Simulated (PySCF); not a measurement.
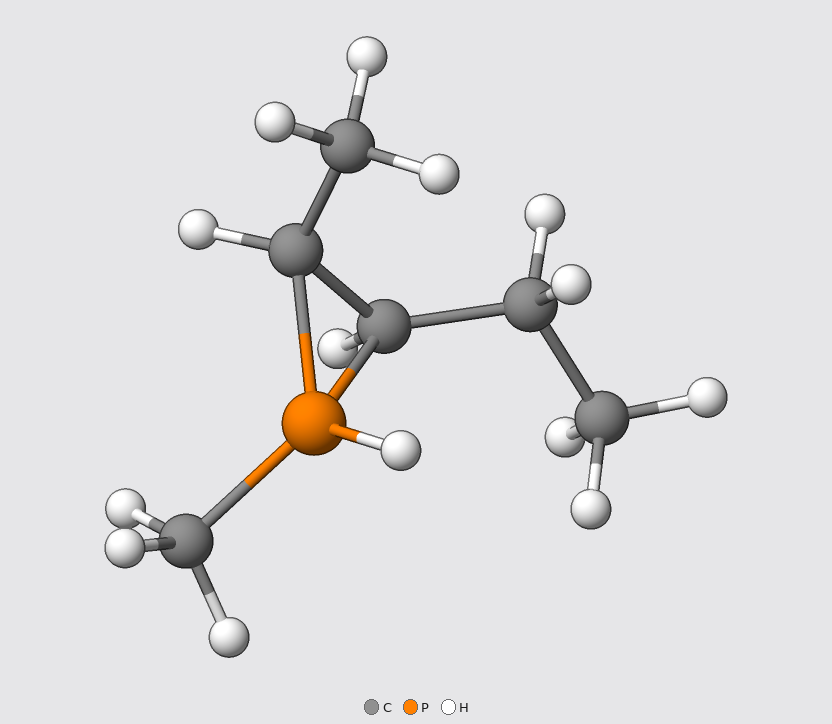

Figure drawn from computed geometries.

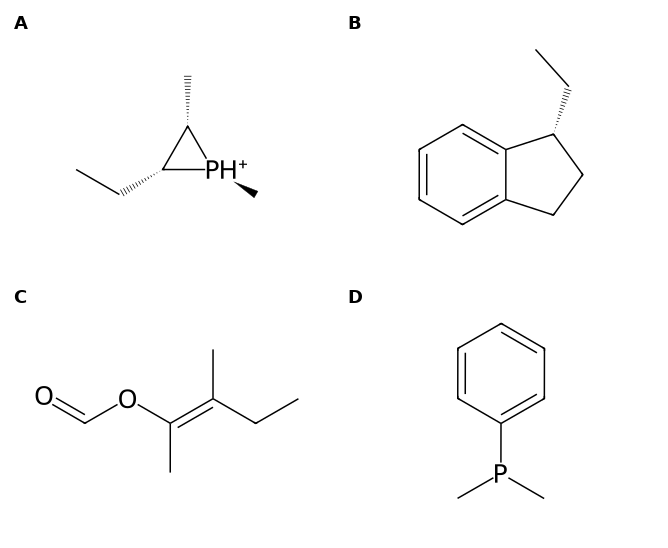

Which structural formula matches the 3D model?

A, `CC[C@@H]1[C@H](C)[P@H+]1C`.

Timing: 4 timed runs behind this (inputs of 20 to 25 atoms) took 83 s to 6.5 min of wall time each, on one thread of various AMD EPYC and Intel Xeon processors. The hosts were shared with other jobs, which can slow a run.
